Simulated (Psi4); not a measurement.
# C3H3BN2 (SMILES CB(C#N)C#N) at CAM-B3LYP/def2-SVP

What is the energy change on altering one bond length of C3H3BN2 at CAM-B3LYP/def2-SVP? 

Program for the calculation: Psi4 1.11.

1 further run of the same task is left out (set aside as unsound or not needed).

## 1. The system as given

C3H3BN2 has 9 atoms, charge 0, and is taken as a singlet. SMILES: `CB(C#N)C#N`. Geometry: relaxed at PBE0-D4/def2-TZVP.

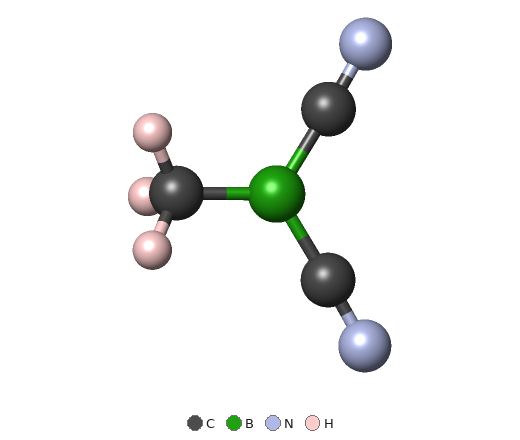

The structure, seen from a chosen angle (carbon dark grey, boron green, nitrogen light blue, hydrogen pink).

## 2. Energy and forces at CAM-B3LYP/def2-SVP

File input.inp:

```
memory 1.6 GB

molecule {
  C
  B 1 R2
  C 2 R3 1 A3
  N 3 R4 1 A4 2 D4
  C 2 R5 3 A5 1 D5
  N 5 R6 3 A6 4 D6
  H 1 R7 2 A7 3 D7
  H 1 R8 7 A8 2 D8
  H 1 R9 8 A9 7 D9

  R2 = 1.543805
  R3 = 1.532161
  A3 = 121.49605
  R4 = 1.152495
  A4 = 148.87522
  D4 = 179.59134
  R5 = 1.53219
  A5 = 116.92945
  D5 = -177.6521
  R6 = 1.152443
  A6 = 150.20095
  D6 = -0.07267
  R7 = 1.102488
  A7 = 105.56549
  D7 = -88.48014
  R8 = 1.090324
  A8 = 106.29148
  D8 = -120.78062
  R9 = 1.090259
  A9 = 110.99533
  D9 = 115.26109
  symmetry c1
}

set basis def2-SVP
set reference rks
set puream true
set e_convergence 1e-09
set d_convergence 1e-08
set scf_type pk
set dft_radial_points 99
set dft_spherical_points 590

e, wfn = gradient("cam-b3lyp", return_wfn=True)
oeprop(wfn, "MULLIKEN_CHARGES", "DIPOLE", "MAYER_INDICES")
```

Launch:

```sh
$ psi4 -i input.inp -o input.out -n 1
```

input.out:

```text
[...]
  Running in c1 symmetry.
[...]
  Nuclear repulsion =  159.292896771259535
[...]
  Multiplicity = 1
[...]
  Nalpha       = 20
  Nbeta        = 20
[...]
    Number of basis functions: 99
[...]
   @RKS iter   1:  -249.92235826940106   -1.10445e+00   6.56081e-03 ADIIS/DIIS
[...]
   @RKS iter  12:  -250.13736710443757   -1.95257e-11   7.13224e-09 DIIS
[...]
    Orbital Energies [Eh]
    ---------------------
    Doubly Occupied:
       1A    -14.437987     2A    -14.437962     3A    -10.307733
       4A    -10.307657     5A    -10.281957     6A     -6.925610
       7A     -1.006778     8A     -1.003583     9A     -0.830832
      10A     -0.713363    11A     -0.616042    12A     -0.515750
      13A     -0.501391    14A     -0.498499    15A     -0.461791
      16A     -0.452854    17A     -0.452475    18A     -0.434868
      19A     -0.427392    20A     -0.423641
[...]
  @RKS Final Energy:  -250.13736710443757
   => Energetics <=
    Nuclear Repulsion Energy =            159.2928967712595352
    One-Electron Energy =                -651.3688906306380204
    Two-Electron Energy =                 267.4054960765028000
    DFT Exchange-Correlation Energy =     -25.4668693215618624
    Empirical Dispersion Energy =           0.0000000000000000
    VV10 Nonlocal Energy =                  0.0000000000000000
    Total Energy =                       -250.1373671044375726
[...]
  -Total Gradient:
     Atom            X                  Y                   Z
    ------   -----------------  -----------------  -----------------
       1       -0.000093709897     0.000013404584    -0.001616382521
       2        0.000146070422    -0.000020950934     0.002023489581
       3       -0.000062269574    -0.001969116346     0.001747701923
       4        0.000018657647     0.007444047802    -0.004553466919
       5        0.000045395697     0.002120663077     0.001825240227
       6       -0.000313876679    -0.007557292711    -0.004618130990
       7       -0.004311568031     0.000082845118     0.000805609570
       8        0.002414167179     0.004328939089     0.002179956603
       9        0.002155656771    -0.004442531477     0.002201670183
[...]
 Multipole Moments:
 ------------------------------------------------------------------------------------
     Multipole            Electronic (a.u.)      Nuclear  (a.u.)        Total (a.u.)
 ------------------------------------------------------------------------------------
 L = 1.  Multiply by 2.5417464519 to convert [e a0] to [Debye]
 Dipole X            :         -0.0987492            0.1216537            0.0229045
 Dipole Y            :          0.0033710           -0.0040749           -0.0007039
 Dipole Z            :          4.8447457           -6.2321073           -1.3873616
 Magnitude           :                                                    1.3875508
[...]
  Mulliken Charges: (a.u.)
   Center  Symbol    Alpha    Beta     Spin     Total
       1     C     3.01158  3.01158  0.00000 -0.02316
       2     B     2.56028  2.56028  0.00000 -0.12055
       3     C     3.04533  3.04533  0.00000 -0.09067
       4     N     3.47273  3.47273  0.00000  0.05454
       5     C     3.04533  3.04533  0.00000 -0.09067
       6     N     3.47270  3.47270  0.00000  0.05459
       7     H     0.45839  0.45839  0.00000  0.08322
       8     H     0.46680  0.46680  0.00000  0.06641
       9     H     0.46685  0.46685  0.00000  0.06630
   Total alpha = 20.00000, Total beta = 20.00000, Total charge = -0.00000
[...]
```

Wall time 23 s (1 thread of AMD EPYC 9R45 (Zen 5), shared host); peak memory 0.89 GiB.

## 3. The distorted shape at the same level

File job.json:

```json
{
 "schema_name": "qcschema_input",
 "schema_version": 1,
 "molecule": {
  "schema_name": "qcschema_molecule",
  "schema_version": 2,
  "symbols": ["C", "B", "C", "N", "C", "N", "H", "H", "H"],
  "geometry": [-1.22710689, -0.20917001, 1.66437062, -0.17736402, 1.18790452, -0.67170882, 1.08213844, -0.24337405, -2.85075201, 2.02586766, -1.37626486, -4.45361771, -0.44060287, 4.0563198, -0.96556123, -0.66170083, 6.21703265, -1.1244872, -3.19223308, -0.70579003, 1.18249045, 0.22053104, -2.87484035, 2.25652197, -1.322916, 0.96945218, 3.3515181],
  "molecular_charge": 0,
  "molecular_multiplicity": 1,
  "fix_symmetry": "c1"
 },
 "driver": "gradient",
 "model": {
  "method": "cam-b3lyp",
  "basis": "def2-SVP"
 },
 "keywords": {
  "puream": true,
  "e_convergence": 1e-09,
  "d_convergence": 1e-08,
  "scf_type": "pk",
  "dft_radial_points": 99,
  "dft_spherical_points": 590,
  "scf_properties": ["DIPOLE", "WIBERG_LOWDIN_INDICES", "MULLIKEN_CHARGES"]
 }
}
```

Launch:

```sh
$ psi4 --qcschema job.json -n 1 --memory 1600MB
```

stdout (excerpt; [...] marks lines left out):

```text
[...]
  Running in c1 symmetry.
[...]
  Nuclear repulsion =  157.710641716511645
[...]
  Multiplicity = 1
[...]
  Nalpha       = 20
  Nbeta        = 20
[...]
    Number of basis functions: 99
[...]
   @RKS iter   1:  -249.81556444219882   -1.19281e+00   6.60342e-03 ADIIS/DIIS
[...]
   @RKS iter  13:  -250.06130304905525   -2.35900e-12   3.29569e-09 DIIS
[...]
  @RKS Final Energy:  -250.06130304905525
   => Energetics <=
    Nuclear Repulsion Energy =            157.7106417165116454
    One-Electron Energy =                -648.1768410579837791
    Two-Electron Energy =                 265.7717586243541064
    DFT Exchange-Correlation Energy =     -25.3668623319372379
    Empirical Dispersion Energy =           0.0000000000000000
    VV10 Nonlocal Energy =                  0.0000000000000000
    Total Energy =                       -250.0613030490552546
[...]
 Multipole Moments:
[...]
  Mulliken Charges: (a.u.)
   Center  Symbol    Alpha    Beta     Spin     Total
       1     C     3.04381  3.04381  0.00000 -0.08763
       2     B     2.55135  2.55135  0.00000 -0.10269
       3     C     3.04203  3.04203  0.00000 -0.08406
       4     N     3.47356  3.47356  0.00000  0.05288
       5     C     3.04639  3.04639  0.00000 -0.09277
       6     N     3.47109  3.47109  0.00000  0.05783
       7     H     0.45133  0.45133  0.00000  0.09735
       8     H     0.45928  0.45928  0.00000  0.08144
       9     H     0.46117  0.46117  0.00000  0.07766
   Total alpha = 20.00000, Total beta = 20.00000, Total charge =  0.00000
[...]
  -Total Gradient:
     Atom            X                  Y                   Z
    ------   -----------------  -----------------  -----------------
       1       -0.036874658576     0.066044668776    -0.011935263646
       2       -0.005350421739     0.007982125894    -0.001411964440
       3        0.002355661752    -0.001241285463    -0.001656033556
       4       -0.003922744313     0.004151009154     0.006526014394
       5        0.000422303680     0.002981271314    -0.002482797793
       6        0.000875796006    -0.008788404371     0.001042361367
       7        0.001174489047     0.008550065022    -0.000495229017
       8        0.044808115944    -0.082226843426     0.018048977165
       9       -0.003488964428     0.002545515571    -0.007634177250
[...]
```

Wall time 28 s (1 thread of AMD EPYC 9R45 (Zen 5), shared host); peak memory 0.88 GiB.

## 4. What came out

Level: CAM-B3LYP/def2-SVP.

| quantity | value |
| --- | --- |
| first shape: total energy | -250.13737 Eh |
| first shape: dipole moment | 3.53 D |
| first shape: HOMO energy | -11.53 eV |
| first shape: LUMO energy | -2.48 eV |
| first shape: HOMO–LUMO gap | 9.05 eV |
| first shape: largest force on an atom | 0.456 eV/Å |
| distorted shape: total energy | -250.06130 Eh |
| distorted shape: dipole moment | 3.42 D |
| distorted shape: HOMO energy | -11.24 eV |
| distorted shape: LUMO energy | -2.58 eV |
| distorted shape: HOMO–LUMO gap | 8.66 eV |
| distorted shape: largest force on an atom | 4.904 eV/Å |
| energy change with the C1–H8 bond stretched from 1.090 to 1.635 Å | 2.070 eV |

**Reading.** With the C1–H8 bond stretched from 1.090 to 1.635 Å the energy rises by 2.07 eV (200 kJ/mol). The first shape isn't relaxed at this level, so the change isn't measured from a minimum. The largest force (first shape) is 0.46 eV/Å: the shape isn't a stationary point for this species at this level. Mulliken charges (first shape) run from -0.12 on B2 to +0.08 on H7; they depend strongly on the basis.
